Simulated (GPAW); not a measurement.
# Quasiparticle gap of KCl (honeycomb monolayer) in GPAW

Wanted: ground state, empty states, screening and self-energy for KCl (honeycomb monolayer).

Program: GPAW 26.7.0. Level of theory: PBE and many-body steps on it, plane waves. Results are calculated unless marked as measured.

## Step 1: The structure

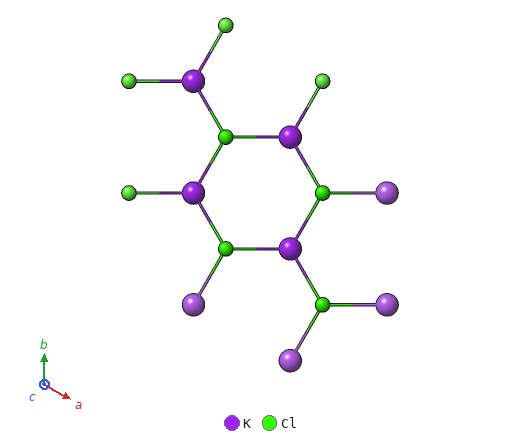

The cell as given, from above (potassium purple, chlorine green). 2×2×1 cells are drawn. Some periodic images of atoms are drawn too.

The cell holds 2 atoms: 1 K and 1 Cl. Its edges and angles: a = 4.627 Å, b = 4.627 Å, c = 11.400 Å, α = 90.0°, β = 90.0°, γ = 120.0°. Vacuum lies along c.

The start is a generated structure, not a measured one.

## Step 2: Relaxation

This step: GPAW 26.7.0; DFT, PBE, plane waves, PAW.

Gaps follow bond lengths, so the structure is brought to rest first.

run.py reads:

```python
import json
import numpy as np
from gpaw.mpi import world
from ase import Atoms
from ase.constraints import FixSymmetry
from ase.filters import FrechetCellFilter
from ase.optimize import BFGS
from gpaw import GPAW, PW, FermiDirac

atoms = Atoms(['K', 'Cl'],
    cell=[[4.6273321458, 0.0000000000, 0.0000000000],
      [-2.3136660729, 4.0073871900, 0.0000000000],
      [0.0000000000, 0.0000000000, 11.4000000000]],
    scaled_positions=[[0.3333333333, 0.6666666667, 0.4824561404],
      [0.6666666667, 0.3333333333, 0.5175438596]],
    pbc=(True, True, False))
atoms.set_constraint(FixSymmetry(atoms))
atoms.calc = GPAW(mode=PW(550),
    xc='PBE',
    kpts={'size': (6, 6, 1), 'gamma': True},
    occupations=FermiDirac(0.02),
    convergence={'density': 1e-5},
    txt='relax.txt')
steps = []
opt = BFGS(FrechetCellFilter(atoms, mask=[1, 1, 0, 0, 0, 1]), logfile='bfgs.log')
opt.attach(lambda: steps.append([atoms.get_potential_energy(), atoms.cell[:], atoms.positions.copy(), atoms.get_forces()]))
converged = opt.run(fmax=0.03, steps=50)
res = {'converged': bool(converged), 'steps': steps, 'cell': atoms.cell[:], 'frac': atoms.get_scaled_positions()}

if world.rank == 0:
    with open('result.json', 'w') as f:
        json.dump(res, f, default=lambda x: x.tolist())
```

Command:

```sh
mpirun -n 4 gpaw python run.py
```

Numbers of over 12 decimals in the logs are rounded to 6 here.

Output:

```text
Step     Time          Energy          fmax
BFGS:    0        -6.189748        1.773421
BFGS:    1        -6.273943        1.469828
BFGS:    2        -6.488877        0.332758
[...]
BFGS:    9        -6.538068        0.146692
BFGS:   10        -6.541608        0.028822
```

The job ended after 54 s (4 MPI ranks of Arm Neoverse V1, shared host; peak memory 1.2 GiB; 3.6 min of CPU time).

The steps of the relaxation:

| step | energy less that of the first step (eV) | largest force (eV/Å) |
| --- | --- | --- |
| 1 | 0.0000 | 0.2015 |
| 2 | -0.0842 | 0.1333 |
| 3 | -0.2991 | 0.1050 |
| 4 | -0.3150 | 0.1478 |
| 5 | -0.3176 | 0.1593 |
| 6 | -0.3191 | 0.1616 |
| 7 | -0.3237 | 0.1565 |
| 8 | -0.3305 | 0.1330 |
| 9 | -0.3402 | 0.0810 |
| 10 | -0.3483 | 0.0288 |
| 11 | -0.3519 | 0.0028 |

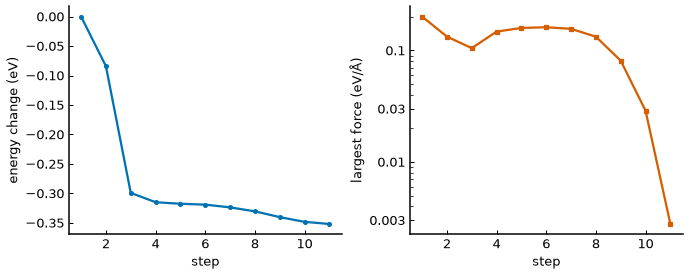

Energy and largest force along the relaxation.

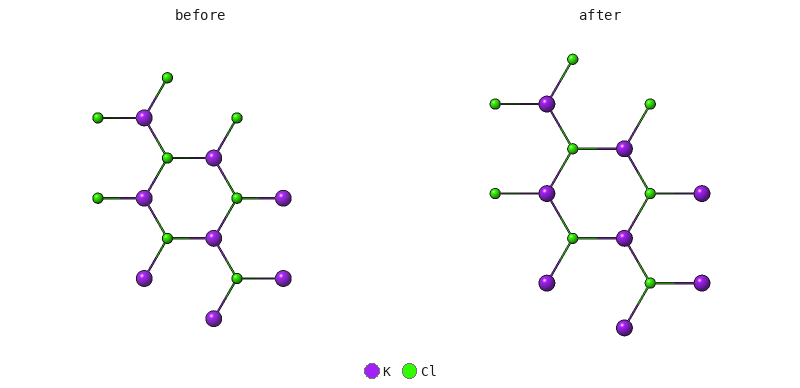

The structure before and after the relaxation, drawn at the same scale.

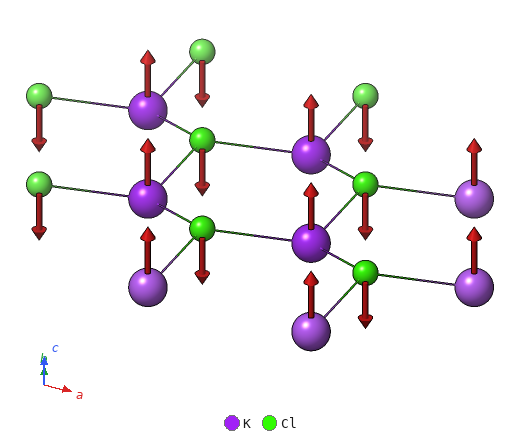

Displacements in the relaxation, exaggerated; the longest in the cell stands for 0.20 Å. 2×2×1 cells are drawn. Some periodic images of atoms are drawn too.

The atoms that moved most (Å):

```
atom     dx     dy      dz  length
  K1  0.000  0.000   0.196   0.196
 Cl2  0.000  0.000  -0.196   0.196
```

Final coordinates:

```
K Cl
1.0
     5.15927    0.00000    0.00000
    -2.57963    4.46806    0.00000
     0.00000    0.00000   11.40000
K Cl
1 1
Cartesian
  0.0000 2.9787 5.6963
  2.5796 1.4894 5.7036
```

## Step 3: Ground state

The ground-state density comes first.

run.py reads:

```python
import json
import numpy as np
from gpaw.mpi import world
from ase import Atoms
from gpaw import GPAW, PW, FermiDirac

atoms = Atoms(['K', 'Cl'],
    cell=[[5.1592660353, 0.0000000000, 0.0000000000],
      [-2.5796330176, 4.4680554514, 0.0000000000],
      [0.0000000000, 0.0000000000, 11.4000000000]],
    scaled_positions=[[0.3333333333, 0.6666666667, 0.4996796238],
      [0.6666666667, 0.3333333333, 0.5003193567]],
    pbc=(True, True, False))
calc = GPAW(mode=PW(450),
    xc='PBE',
    kpts={'size': (9, 9, 1), 'gamma': True},
    occupations=FermiDirac(0.001),
    nbands=-7,
    convergence={'density': 1e-6, 'bands': -3},
    maxiter=100,
    txt='gs.txt')
atoms.calc = calc
res = {'energy': atoms.get_potential_energy()}
kpts = calc.get_ibz_k_points()
res['kpts'] = kpts
res['eigenvalues'] = [calc.get_eigenvalues(kpt=k) for k in range(len(kpts))]
res['n_electrons'] = calc.get_number_of_electrons()
calc.write('gs.gpw')

if world.rank == 0:
    with open('result.json', 'w') as f:
        json.dump(res, f, default=lambda x: x.tolist())
```

Command:

```sh
mpirun -n 4 gpaw python run.py
```

Output:

```text
__  _  _
 | _ |_)|_||  |
 |__||  | ||/\| - 26.7.0

Input parameters:
  mode=PW(ecut=450.000000),
  convergence={'density': 1e-06, 'bands': -3},
  kpts=MonkhorstPack(size=(9, 9, 1), gamma=True),
  maxiter=100,
  nbands=-7,
  occupations=Occupations(name='fermi-dirac', width=0.001, fixmagmom=False),
  xc=XC(name='PBE')
  [... matrices ...]
Diagonalizing LCAO Hamiltonian
Converting LCAO to pw mode

        K    Cl

Atoms  # Å, Bohr magnetons
|   | symbol |         x |        y |        z |    initial magnetic moments |
| 0 |      K | -0.000000 | 2.978704 | 5.696348 | ( 0.0000,  0.0000,  0.0000) |
| 1 |     Cl |  2.579633 | 1.489352 | 5.703641 | ( 0.0000,  0.0000,  0.0000) |

Unit cell  # Å
| periodic |         x |        y |         z |   lengths |     angles |
|      yes |  5.159266 | 0.000000 |  0.000000 |  5.159266 |  90.000000 |
|      yes | -2.579633 | 4.468055 |  0.000000 |  5.159266 |  90.000000 |
|       no |  0.000000 | 0.000000 | 11.400000 | 11.400000 | 120.000000 |

Number of symmetries: 6
Symmetry operations  # r_c * U_cc + t_c -> r_c
|   | kind |            matrix            |
| 0 |  σ   |  1, 1, 0,  0,-1, 0,  0, 0, 1 |
| 1 |  E   |  1, 0, 0,  0, 1, 0,  0, 0, 1 |
| 2 |  C3  |  0, 1, 0, -1,-1, 0,  0, 0, 1 |
| 3 |  σ   |  0,-1, 0, -1, 0, 0,  0, 0, 1 |
| 4 |  σ   | -1, 0, 0,  1, 1, 0,  0, 0, 1 |
| 5 |  C3  | -1,-1, 0,  1, 0, 0,  0, 0, 1 |

BZ-sampling:
  Number of BZ points: 81
  Number of IBZ points: 12

  Monkhorst-Pack size: [9, 9, 1]
  Monkhorst-Pack shift: [0, 0, 0]

K-points  # in reciprocal-cell coordinates
|     |                                coordinates |     weight |
|   0 | (  0.00000000,   0.00000000,   0.00000000) | 0.01234568 |
|   1 | (  0.11111111,   0.00000000,   0.00000000) | 0.07407407 |
|   2 | (  0.22222222,  -0.11111111,   0.00000000) | 0.07407407 |
|   3 | (  0.22222222,   0.00000000,   0.00000000) | 0.07407407 |
|   4 | (  0.33333333,  -0.11111111,   0.00000000) | 0.14814815 |
|   5 | (  0.33333333,   0.00000000,   0.00000000) | 0.07407407 |
|   6 | (  0.33333333,   0.33333333,   0.00000000) | 0.02469136 |
|   7 | (  0.44444444,  -0.22222222,   0.00000000) | 0.07407407 |
|   8 | (  0.44444444,  -0.11111111,   0.00000000) | 0.14814815 |
|   9 | (  0.44444444,   0.00000000,   0.00000000) | 0.07407407 |
| ... |                                            |            |
|  11 | (  0.44444444,   0.44444444,   0.00000000) | 0.07407407 |

Plane wave coefficients: 5711
Cutoff: 450.000000 eV

Spin-components: 1 (collinear spins)
Bands:           15
Projectors:      10
Spin-degeneracy: 2
Datatype:        complex128

  Storage: CPU
  Wave functions: 16_441_920 bytes (4_110_480 per core)
  Projectors: 23_018_688 bytes (5_754_672 per core)
  [... matrices ...]
Parallelization:
  kpt:    4
  domain: 1
  band:   1

Density:
  Valence electrons: 16.0
  Components: 1
  Grid points: [27 27 56]
  Charge: 0.0  # |e|

Potential:
  Grid points: [27 27 56]

species:
  K:
    name:    Potassium
    Z:       19.0
    valence: 9
    core:    10
    charge:  0.0  # [|e|]
    compensation charges:
      type: gauss
      rc: 0.35  # [Å]
      lmax: 2
    cutoffs:
      filter: 1.91  # [Å]
      core: 1.27  # [Å]
    projectors
    | kind |    occ | energy [eV] | rcut [Å] |
    |   3s |  2.000 |     -35.338 |    1.122 |
    |   4s |  1.000 |      -2.319 |    1.122 |
    |   3p |  6.000 |     -18.813 |    1.106 |
    |    p |        |       8.398 |    1.106 |
    |    d |        |       0.000 |    0.937 |

    Using partial waves for K as LCAO basis

  Cl:
    name:    Chlorine
    Z:       17.0
    valence: 7
    core:    10
    charge:  0.0  # [|e|]
    compensation charges:
      type: gauss
      rc: 0.25  # [Å]
      lmax: 2
    cutoffs:
      filter: 1.40  # [Å]
      core: 1.49  # [Å]
    projectors
    | kind |    occ | energy [eV] | rcut [Å] |
    |   3s |  2.000 |     -20.689 |    0.794 |
    |   3p |  5.000 |      -8.594 |    0.794 |
    |    s |        |       6.523 |    0.794 |
    |    p |        |      18.617 |    0.794 |
    |    d |        |       0.000 |    0.794 |

    Using partial waves for Cl as LCAO basis

Reference energy: -28937.202614  # eV

eigensolver:
  PPCG
  Converge bands: -3
  niter=2

density mixing:
  MSR1-Mixer
  Pratt-step length: 0.05
  Maximum mixing coefficient: 0.75
  Old densities: 10
  SVD Regularization: 0.005
  Good broyden scale: 1.0
  Trust region scale: 1.0
  Backstep threshold: 4.0
  History deletion threshold: 6.0
  Fourier metric: weight=20.0, sigma=0.015

occupation numbers:
  Fermi-Dirac:
    width: 0.0010  # eV

poisson solver:
  ecut: 3600.000000  # eV

xc functional:
  name: PBE with 2 nearest neighbor stencil

Initialization done in: 0.885 s

convergence criteria:
- Maximum integral of absolute [dens]ity change: 1e-06 electrons / valence electron
- Maximum [total energy] change in last 3 cyles: 0.0005 eV / valence electron
- Maximum integral of absolute [eigenst]ate change: 4e-08 eV^2 / valence electron
maximum number of iterations: 100

SCF iterations
|iter     |     time |      energy | eigst |  dens |
|iter:   1|  |   -6.949115 | +1.72 |       |
|iter:   2|  |   -6.864186 | +0.51 | -1.15 |
|iter:   3|  |   -6.514757 | -0.21 | -1.19 |
|iter:   4|  |   -6.511514 | -0.81 | -1.55 |
|iter:   5|  |   -6.511557c| -1.60 | -1.97 |
|iter:   6|  |   -6.511626c| -2.46 | -2.77 |
|iter:   7|  |   -6.511636c| -3.16 | -3.28 |
|iter:   8|  |   -6.511636c| -3.78 | -4.16 |
|iter:   9|  |   -6.511636c| -4.31 | -5.15 |
|iter:  10|  |   -6.511636c| -4.78 | -5.65 |
|iter:  11|  |   -6.511636c| -5.21 | -6.37c|
|iter:  12|  |   -6.511636c| -5.60 | -6.75c|
|iter:  13|  |   -6.511636c| -6.12 | -7.75c|
|iter:  14|  |   -6.511636c| -6.53 | -8.33c|
|iter:  15|  |   -6.511636c| -6.93 | -8.84c|
|iter:  16|  |   -6.511636c| -7.08 | -9.49c|
|iter:  17|  |   -6.511636c| -7.55c|-10.11c|

Converged in 17 steps
SCF loop duration: 9.705 s (0.571 s/step)
Energy contributions relative to reference atoms: (reference = -28937.202614)
  [... matrices ...]
Energy contributions:
  Kinetic:           2.598184
  Coulomb:          -1.934382
  Zero:             -0.639790
  External:          0.000000
  Xc:               -6.535648
  Entropy:          -0.000000
  Spinorbit:         0.000000
  ----------------------------
  Free energy:      -6.511636
  Extrapolated:     -6.511636

dipole moment: (-1.787742, 1.032157, -0.004452)  # |e|*Ang

Fermi level: -3.211
Eigenvalues  # (at kpt = [0.000, 0.000, 0.000])
| band index |      eig [eV] | occ [0-2] |
|          0 |       -32.490 |     2.000 |
|          1 |       -16.509 |     2.000 |
|          2 |       -16.106 |     2.000 |
|          3 |       -15.985 |     2.000 |
|          4 |       -15.985 |     2.000 |
|          5 |        -4.934 |     2.000 |
|          6 |        -4.934 |     2.000 |
|          7 |        -4.756 |     2.000 |
|          8 |        -0.011 |     0.000 |
|          9 |         1.413 |     0.000 |
|         10 |         1.796 |     0.000 |
|         11 |         3.580 |     0.000 |
|         12 |         4.464 |     0.000 |
|         13 |         4.733 |     0.000 |
|         14 |         5.034 |     0.000 |

Gap: 4.729 eV
Transition (v -> c):
  (s=0, k=6, n=7, [0.33, 0.33, 0.00]) -> (s=0, k=0, n=8, [0.00, 0.00, 0.00])
Direct/indirect transitions are different
Direct gap: 4.746 eV
Transition at: (s=0, k=0, n=7, [0.00, 0.00, 0.00])
vacuum-level: 1.416  # V
# Writing to gs.gpw (mode='')
  [... matrices ...]
```

Run time: 13 s. Hardware: 4 MPI ranks; peak memory 0.82 GiB.

Numbers from this step:

| Item | Value |
| --- | --- |
| total energy | -6.512 eV |
| gap | 4.729 eV |
| k of the valence top | 0.3333, 0.3333, 0 |
| k of the conduction bottom | 0, 0, 0 |
| least direct gap | 4.746 eV |

The gap is indirect, with the least direct gap 0.016 eV higher.

## Step 4: Bands along the symmetry lines

Levels along a band path, at the cheap level, show where the edges lie and whether the meshes to come will hold them.

run.py reads:

```python
import json
import numpy as np
from gpaw.mpi import world
from gpaw import GPAW

path = [[0.000000, 0.000000, 0.000000],
    [0.062500, 0.000000, 0.000000],
    [0.125000, 0.000000, 0.000000],
    [0.187500, 0.000000, 0.000000],
    [0.250000, 0.000000, 0.000000],
    [0.312500, 0.000000, 0.000000],
    [0.375000, 0.000000, 0.000000],
    [0.437500, 0.000000, 0.000000],
    [0.500000, 0.000000, 0.000000],
    [0.479167, 0.041667, 0.000000],
    [0.458333, 0.083333, 0.000000],
    [0.437500, 0.125000, 0.000000],
    [0.416667, 0.166667, 0.000000],
    [0.395833, 0.208333, 0.000000],
    [0.375000, 0.250000, 0.000000],
    [0.354167, 0.291667, 0.000000],
    [0.333333, 0.333333, 0.000000],
    [0.291667, 0.291667, 0.000000],
    [0.250000, 0.250000, 0.000000],
    [0.208333, 0.208333, 0.000000],
    [0.166667, 0.166667, 0.000000],
    [0.125000, 0.125000, 0.000000],
    [0.083333, 0.083333, 0.000000],
    [0.041667, 0.041667, 0.000000],
    [0.000000, 0.000000, 0.000000]]
calc = GPAW('gs.gpw').fixed_density(kpts=path,
    symmetry='off',
    nbands=18,
    convergence={'bands': 14},
    txt='bands.txt')
res = {}
kpts = calc.get_ibz_k_points()
res['kpts'] = kpts
res['eigenvalues'] = [calc.get_eigenvalues(kpt=k) for k in range(len(kpts))]
res['n_electrons'] = calc.get_number_of_electrons()

if world.rank == 0:
    with open('result.json', 'w') as f:
        json.dump(res, f, default=lambda x: x.tolist())
```

Command:

```sh
mpirun -n 4 gpaw python run.py
```

Output:

```text
Diagonalizing LCAO Hamiltonian
Converting LCAO to pw mode
convergence criteria:
- Maximum integral of absolute [eigenst]ate change: 4e-08 eV^2 / valence electron
maximum number of iterations: 100

SCF iterations
|iter     |     time |      energy | eigst |  dens |
|iter:   1|  |             | +1.94 |       |
|iter:   2|  |             | +0.86 |       |
|iter:   3|  |             | +0.04 |       |
[...]
|iter:  15|  |             | -6.71 |       |
|iter:  16|  |             | -7.17 |       |
|iter:  17|  |             | -7.43c|       |
SCF steps: 17
  __  _  _
 | _ |_)|_||  |
 |__||  | ||/\| - 26.7.0

Input parameters:
  mode=PW(ecut=450.000000),
  convergence={'bands': 14},
  gpts=array([27, 27, 56]),
  kpts=KPoints(kpts=array([[0.      , 0.      , 0.      ],
         [0.0625  , 0.      , 0.      ],
         [0.125   , 0.      , 0.      ],
         [0.1875  , 0.      , 0.      ],
[...]
[0.479167, 0.041667, 0.      ],
         [0.458333, 0.083333, 0.      ],
[...]
[0.416667, 0.166667, 0.      ],
[...]
[0.25    , 0.25    , 0.      ],
[...]
[0.125   , 0.125   , 0.      ],
         [0.083333, 0.083333, 0.      ],
         [0.041667, 0.041667, 0.      ],
         [0.      , 0.      , 0.      ]])),
  maxiter=100,
  nbands=18,
  occupations=Occupations(name='fermi-dirac', width=0.001, fixmagmom=False),
  parallel={},
  symmetry=Symmetry(point_group=False, time_reversal=False),
  xc=XC(name='PBE')
```

The job ended after 22 s (4 MPI ranks; peak memory 0.86 GiB; 88 s of CPU time).

Numbers from this step:

```
gap                        : 4.729 eV
k of the valence top       : 0.3333, 0.3333, 0
k of the conduction bottom : 0, 0, 0
least direct gap           : 4.746 eV
```

The gap is 4.729 eV, as in the run before at this level.

Electronic bands along the path, in eV, zero at the top of the highest filled band; v1 is the highest filled band, c1 the lowest empty one:

```csv
point,v4,v3,v2,v1,c1,c2,c3,c4
Γ,-11.25,-0.19,-0.19,-0.02,4.73,6.15,6.54,8.32
M,-10.85,-0.41,-0.09,0.00,6.64,6.71,7.08,7.83
K,-10.81,-0.36,-0.15,0.00,6.78,7.04,7.23,7.73
Γ,-11.25,-0.19,-0.19,-0.02,4.73,6.15,6.54,8.32
```

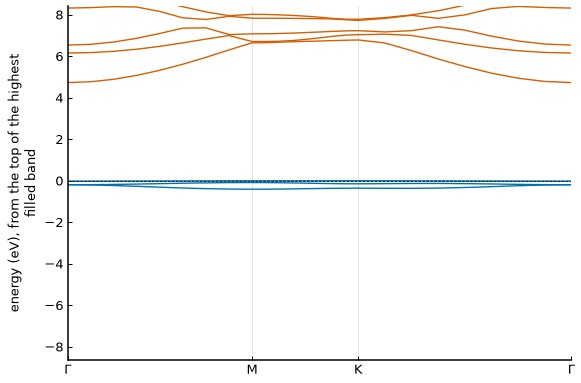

Electronic bands along the path; lines of filled and empty bands in two colours.

## Step 5: Empty states on the mesh, 6×6×1 mesh, 436 bands

The sums over transitions need many empty states on a uniform mesh; this step solves for them.

run.py reads:

```python
import json
import numpy as np
from gpaw.mpi import world
from gpaw import GPAW

calc = GPAW('gs.gpw').fixed_density(kpts={'size': (6, 6, 1), 'gamma': True},
    parallel={'domain': 1, 'band': 1},
    txt='nscf.txt')
calc.diagonalize_full_hamiltonian(nbands=436)
calc.write('full.gpw', mode='all')
res = {}
kpts = calc.get_ibz_k_points()
res['kpts'] = kpts
res['eigenvalues'] = [calc.get_eigenvalues(kpt=k) for k in range(len(kpts))]
res['n_electrons'] = calc.get_number_of_electrons()

if world.rank == 0:
    with open('result.json', 'w') as f:
        json.dump(res, f, default=lambda x: x.tolist())
```

Command:

```sh
mpirun -n 4 gpaw python run.py
```

Output:

```text
Diagonalizing LCAO Hamiltonian
Converting LCAO to pw mode
convergence criteria:
- Maximum integral of absolute [eigenst]ate change: 4e-08 eV^2 / valence electron
maximum number of iterations: 100

SCF iterations
|iter     |     time |      energy | eigst |  dens |
|iter:   1|  |             | +1.67 |       |
|iter:   2|  |             | +0.61 |       |
|iter:   3|  |             | -0.26 |       |
[...]
|iter:  17|  |             | -7.07 |       |
|iter:  18|  |             | -7.29 |       |
|iter:  19|  |             | -7.40c|       |
SCF steps: 19
  __  _  _
 | _ |_)|_||  |
 |__||  | ||/\| - 26.7.0

Input parameters:
  mode=PW(ecut=450.000000),
  convergence={'density': 1e-06, 'bands': -3},
  gpts=array([27, 27, 56]),
  kpts=MonkhorstPack(size=(6, 6, 1), gamma=True),
  maxiter=100,
  nbands=15,
  occupations=Occupations(name='fermi-dirac', width=0.001, fixmagmom=False),
  parallel={'domain': 1, 'band': 1},
  xc=XC(name='PBE')
Matrix size: 5709x5709
# Writing to full.gpw (mode='all')
  [... matrices ...]

timing:  # [seconds]
  Total: 374.991  # ━━━━━━━━━━━━━━━━━━━━━━━━━━━━━━━━━━━━━━━━━━━━━━━━━━━━━━━━━
```

Wall time 6.4 min (4 MPI ranks); peak memory 10 GiB.

Numbers from this step:

```
gap                                                           : 4.729 eV
k of the valence top                                          : 0.3333, 0.3333, 0
k of the conduction bottom                                    : 0, 0, 0
least direct gap                                              : 4.746 eV
k points computed                                             : 7
lowest point of the top converged band, above the valence top : 82.8409 eV
```

On this mesh the gap is 4.729 eV.

(Continued in part 2 of 2.)

[Paths, hosts, dates, memory and timing lines, banners, echoed tables and standing remarks are left out of the program output.]

[Logs are printed without paths, hosts, clocks, repeated set-up lines and the standing remarks that a program may print on its own settings, such as how far it seeks lower states.]

[Runs of the session that timed out or met a known fault of the program may be left out.]

[Hosts, paths, dates, database ids (printed as entryN), source tags and the programs' standing remarks are cut or masked in the printed files.]
